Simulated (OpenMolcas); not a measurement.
**Run report: BCl3, excited-state calculation (part 1 of 3)**

BCl3, computed with CASSCF/ANO-S-VTZP (OpenMolcas 26.06).

The geometry comes from this level: PBE0-D4/def2-TZVP.

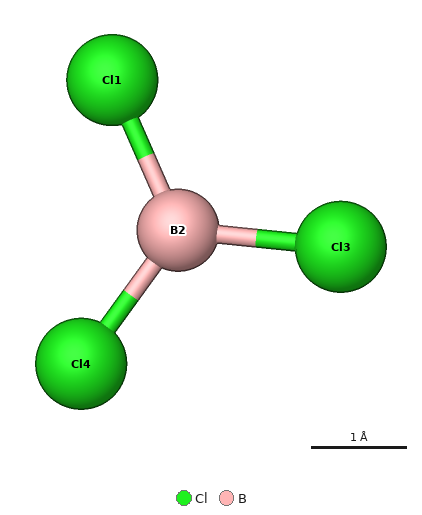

Figure 1. The structure (ball-and-stick view, seen on its broad side; atoms are numbered from 1 in the order of the input).

**Results in brief**

| quantity | value |
| --- | --- |
| outcome | converged |
| total energy | −1403.379755 hartree |
| CASSCF energy | −1403.379755 hartree |
| basis functions | 104 |
| hardware | 1 thread of Arm Neoverse N1, 16 GiB of memory available, shared host |
| wall time | 26 s |
| peak memory | 0.37 GiB |

**Notes**

Further notes kept with the run: an active orbital turned away from the chosen space.

**The input**
```
&GATEWAY
XBAS
Cl.ANO-S-MB
B.ANO-S-MB
End of Basis
ZMAT
Cl1
B2 1 1.737073
Cl3 2 1.737081 1 119.99953
Cl4 2 1.737051 1 119.99901 3 179.99938
End of ZMAT
&SEWARD
&RASSCF
FILEORB
$CurrDir/step1.LocOrb
ALTER
2
1 22 26
1 24 28
SPIN
1
NACTEL
6 0 0
INACTIVE
25
RAS2
6
CIROOT
3 3 1
ORBLISTING
Nothing
>>> COPY $Project.RunFile RUNFIL1
>>> COPY $Project.RasOrb INPORB
&GATEWAY
XBAS
Cl.ANO-S-VTZP
B.ANO-S-VTZP
End of Basis
ZMAT
Cl1
B2 1 1.737073
Cl3 2 1.737081 1 119.99953
Cl4 2 1.737051 1 119.99901 3 179.99938
End of ZMAT
RICD
&SEWARD
>>> COPY $Project.RunFile RUNFIL2
&EXPBAS
&RASSCF
FILEORB
$Project.ExpOrb
SPIN
1
NACTEL
6 0 0
INACTIVE
25
RAS2
6
CIROOT
3 3 1
ORBLISTING
Nothing
```

Launched with:
```bash
export MOLCAS_MEM=1860
pymolcas step2.input > step2.log
```

**The program's output**
```
--- Start Module: gateway ---

                                              &GATEWAY

                       available to each process: 1.9 GB of memory, 1 thread

++    Symmetry information:
      ---------------------

                    Character Table for C1

                             E
                    a        1  x, y, xy, Rz, z, xz, Ry, yz, Rx, I
--

++    Basis set information:
      ----------------------

      Basis set label: CL.ANO-S...3S2P.

      Electronic valence basis set:
      ------------------
      Associated Effective Charge  17.000000 au
      Associated Actual Charge     17.000000 au
      Nuclear Model: Point charge

      Shell  nPrim  nBasis  Cartesian Spherical Contaminant
         s      13       3        X
         p      10       2        X

      Basis set label: B.ANO-S...2S1P.

      Electronic valence basis set:
      ------------------
      Associated Effective Charge   5.000000 au
      Associated Actual Charge      5.000000 au
      Nuclear Model: Point charge

      Shell  nPrim  nBasis  Cartesian Spherical Contaminant
         s      10       2        X
         p       6       1        X

      Basis set label: CL.ANO-S...3S2P.

      Electronic valence basis set:
      ------------------
      Associated Effective Charge  17.000000 au
      Associated Actual Charge     17.000000 au
      Nuclear Model: Point charge

      Shell  nPrim  nBasis  Cartesian Spherical Contaminant
         s      13       3        X
         p      10       2        X
--

++    Molecular structure info:
      -------------------------

                    ************************************************
                    **** Cartesian Coordinates / bohr, angstrom ****
                    ************************************************

     Center  Label                x              y              z                     x              y              z
        1      CL1              0.000000       0.000000       0.000000              0.000000       0.000000       0.000000
        2      B2               0.000000       0.000000       3.282592              0.000000       0.000000       1.737073
        3      CL3              2.842835       0.000000       4.923873              1.504363       0.000000       2.605601
        4      CL4             -2.842801       0.000031       4.923818             -1.504345       0.000016       2.605573

                    ***************************************
                    *    InterNuclear Distances / bohr    *
                    ***************************************

               1 CL1           2 B2            3 CL3           4 CL4
    1 CL1      0.000000
    2 B2       3.282592        0.000000
    3 CL3      5.685616        3.282607        0.000000
    4 CL4      5.685552        3.282551        5.685635        0.000000

                    *******************************************
                    *    InterNuclear Distances / angstrom    *
                    *******************************************

               1 CL1           2 B2            3 CL3           4 CL4
    1 CL1      0.000000
    2 B2       1.737073        0.000000
    3 CL3      3.008698        1.737081        0.000000
    4 CL4      3.008665        1.737051        3.008709        0.000000
--

            Nuclear Potential Energy            230.17318636 au

--- Stop Module: gateway /rc=_RC_ALL_IS_WELL_ ---

--- Start Module: seward ---

                                              &SEWARD

                       available to each process: 1.9 GB of memory, 1 thread

               SEWARD will generate:
                  Multipole Moment integrals up to order  2
                  Kinetic Energy integrals
                  Nuclear Attraction integrals (point charge)
                  One-Electron Hamiltonian integrals
                  Velocity integrals
                  Orbital angular momentum around (  0.0000   0.0000   3.2826 )
                  Velocity quadrupole around (  0.0000   0.0000   3.2826 )
                  Two-Electron Repulsion integrals

                   Integrals are discarded if absolute value <: 1.00E-14
                   Integral cutoff threshold is set to       <: 1.00E-16

            Nuclear Potential Energy            230.17318636 au

      Basis set specifications :
      Symmetry species         a
      Basis functions           32

--- Stop Module: seward /rc=_RC_ALL_IS_WELL_ ---
--- Module seward spent 1 second ---

--- Start Module: rasscf ---

                                              &RASSCF

                       available to each process: 1.9 GB of memory, 1 thread

      Header of the ONEINT file:
      --------------------------

      OrdInt status: non-squared

      Cartesian coordinates in angstrom:
      -----------------------------------------------------
      No.  Label        X            Y            Z
      -----------------------------------------------------
       1   CL1        0.00000000   0.00000000   0.00000000
       2   B2         0.00000000   0.00000000   1.73707300
       3   CL3        1.50436340   0.00000000   2.60560116
       4   CL4       -1.50434530   0.00001628   2.60557251
      -----------------------------------------------------
      Nuclear repulsion energy =  230.17318636

++    Wave function specifications:
      -----------------------------

      Number of closed shell electrons          50
      Number of electrons in active shells       6
      Max number of holes in RAS1 space          0
      Max nr of electrons in RAS3 space          0
      Number of inactive orbitals               25
      Number of active orbitals                  6
      Number of secondary orbitals               1
      Spin quantum number                      0.0
      State symmetry                             1
--

++    Orbital specifications:
      -----------------------

      Symmetry species                           1
                                                 a
      Frozen orbitals                            0
      Inactive orbitals                         25
      Active orbitals                            6
      RAS1 orbitals                              0
      RAS2 orbitals                              6
      RAS3 orbitals                              0
      Secondary orbitals                         1
      Deleted orbitals                           0
      Number of basis functions                 32
--

++    CI expansion specifications:
      ----------------------------

      Number of CSFs                           175
      Number of spin combinations              210
      Number of determinants                   400
      Number of root(s) required                 3
      Root chosen for geometry opt.              3
      CI roots used                              1     2     3
      weights                                0.333 0.333 0.333
      highest root included in the CI            3
      max. size of the explicit Hamiltonian    175
--

++    Optimization specifications:
      ----------------------------

      RASSCF algorithm: Conventional
      Maximum number of macro iterations       200
      Maximum number of SX iterations          100
      Threshold for RASSCF energy            1.000E-08
      Threshold for max MO rotation          1.000E-01
      Threshold for max BLB element          1.000E-04
      Level shift parameter                  5.000E-01
      Make Quasi-Newton update
--

      The MO-coefficients are taken from the file:
      step1.LocOrb
      Title:Localised orbitals

      Total molecular charge    0.00

      Molecular orbitals exchanged:
        In symmetry  1 :  22  26
        In symmetry  1 :  24  28

      ************************************************************************************************************************
      *                                            Wave function control section                                             *
      ************************************************************************************************************************

                                         RASSCF iterations: Energy and convergence statistics
                                         ----------------------------------------------------

          iter iter root      energy       change     param      element    value   shift minimum  type update hh:mm:ss
 Nr of preliminary CI iterations:   1
      Total energies have been shifted. Add                -1000.00 au
        1   1   26    0  -402.88466608    0.00E+00   3.39E-01*  19  31 1  3.86E-02*  0.40   0.00    SX    NO    0:00:00
        2   1   10    0  -402.89575629   -1.11E-02*  1.74E-01*  20  31 1 -1.17E-02*  0.38   0.00    SX    NO    0:00:00
        3   1   11    0  -402.89936752   -3.61E-03* -9.54E-02   20  32 1 -5.34E-03*  0.37   0.00    SX    NO    0:00:00
        4   1   11    0  -402.90083816   -1.47E-03* -5.58E-02   22  27 1 -3.31E-03*  0.36   0.00    SX    NO    0:00:00
        5   1   11    0  -402.90149849   -6.60E-04* -6.81E-02   24  28 1  2.31E-03*  0.36   2.50    LS   YES    0:00:00
        6   1   10    0  -402.90196542   -4.67E-04* -4.54E-02   24  28 1  1.41E-03*  0.36   1.76    LS   YES    0:00:00
        7   1   10    0  -402.90207155   -1.06E-04*  7.61E-03   20  31 1  2.15E-03*  0.35   1.15    QN   YES    0:00:00
        8   1   10    0  -402.90210576   -3.42E-05*  9.83E-03   20  31 1  1.07E-03*  0.35   2.34    LS   YES    0:00:00
        9   1   10    0  -402.90212172   -1.60E-05*  8.06E-03   19  31 1  8.08E-04*  0.35   1.01    QN   YES    0:00:00
       10   1    9    0  -402.90213214   -1.04E-05*  9.47E-03   28  32 1  5.58E-04*  0.35   2.21    LS   YES    0:00:00
       11   1    9    0  -402.90213643   -4.29E-06* -3.34E-03   20  31 1 -6.27E-04*  0.35   1.00    QN   YES    0:00:00
       12   1    9    0  -402.90213910   -2.67E-06* -2.63E-03   21  32 1 -2.87E-04*  0.35   1.79    LS   YES    0:00:00
       13   1    8    0  -402.90213975   -6.50E-07*  4.15E-04   19  31 1 -2.59E-04*  0.35   1.01    QN   YES    0:00:00
       14   1    8    0  -402.90214000   -2.47E-07*  4.67E-04   19  31 1 -1.50E-04*  0.35   2.13    LS   YES    0:00:00
       15   1    7    0  -402.90214009   -9.80E-08* -1.84E-04   21  32 1  9.10E-05   0.35   1.01    QN   YES    0:00:00
       16   1    7    0  -402.90214012   -2.46E-08*  2.02E-04   21  32 1  3.57E-05   0.35   1.67    QN   YES    0:00:00
       17   1    6    0  -402.90214013   -5.91E-09   4.53E-05   19  31 1  7.07E-06   0.35   1.08    QN   YES    0:00:00
      Convergence after 17 iterations
       18   1    6    0  -402.90214013   -2.65E-10   4.53E-05   19  31 1  2.88E-06   0.35   1.08    QN   YES    0:00:00

      ************************************************************************************************************************
                                                      Wave function printout:
                       occupation of active orbitals, and spin coupling of open shells (u,d: Spin up or down)
      ************************************************************************************************************************

      Note: transformation to natural orbitals
      has been made, which may change the order of the CSFs.

      printout of CI-coefficients larger than  0.05 for root  1
      energy=   -1403.070538
      conf/sym  111111     Coeff  Weight
             1  222000  -0.95569 0.91334
             5  2u2d00  -0.24076 0.05797
            10  u2200d  -0.12837 0.01648
            46  022002   0.06018 0.00362

      printout of CI-coefficients larger than  0.05 for root  2
      energy=   -1402.840962
      conf/sym  111111     Coeff  Weight
             2  22ud00  -0.99317 0.98638
            26  u2du0d   0.08314 0.00691
            94  02ud02   0.05477 0.00300

      printout of CI-coefficients larger than  0.05 for root  3
      energy=   -1402.794921
      conf/sym  111111     Coeff  Weight
             1  222000  -0.21912 0.04801
             3  22u0d0  -0.09914 0.00983
             5  2u2d00   0.95082 0.90405
            10  u2200d  -0.15485 0.02398
            38  ud2u0d  -0.08349 0.00697

      Natural orbitals and occupation numbers for root  1
      sym 1:   1.981733   1.985914   1.996252   0.013905   0.003434   0.018761

      Natural orbitals and occupation numbers for root  2
      sym 1:   1.989433   1.999087   0.999789   1.000667   0.000408   0.010615

      Natural orbitals and occupation numbers for root  3
      sym 1:   1.962278   1.313606   1.987471   0.687114   0.011806   0.037725

      ************************************************************************************************************************
      *                                                    Final results                                                     *
      ************************************************************************************************************************

++    Final optimization conditions:
      ------------------------------

      Average CI energy                           -1402.90214013
      RASSCF energy for state  3                  -1402.79492073
      Super-CI energy                                -0.00000000
      RASSCF energy change                           -0.00000000
      Max change in MO coefficients               4.622E-05
      Max non-diagonal density matrix element     4.529E-05
      Maximum BLB matrix element                  2.879E-06
      (orbital pair  19,  31 in symmetry   1)
      Norm of electronic gradient            2.623E-02
--

      Final state energy(ies):
      ------------------------

::    RASSCF root number  1 Total energy:  -1403.07053787
::    RASSCF root number  2 Total energy:  -1402.84096178
::    RASSCF root number  3 Total energy:  -1402.79492073
      Von Neumann Entropy (Root   1) =  0.15474

      Mulliken population analysis for root number:  1
      -----------------------------------------------

++    Molecular charges:
      ------------------

      Mulliken charges per centre
      ---------------------------

                CL1     B2      CL3     CL4
      Total   17.0450  4.6436 17.1557 17.1557

      N-E     -0.0450  0.3564 -0.1557 -0.1557

      Total electronic charge=   56.000000

      Total            charge=   -0.000000
--

      Expectation values of various properties for root number:  1
      -----------------------------------------------------------

++    Molecular properties:
      ---------------------
```
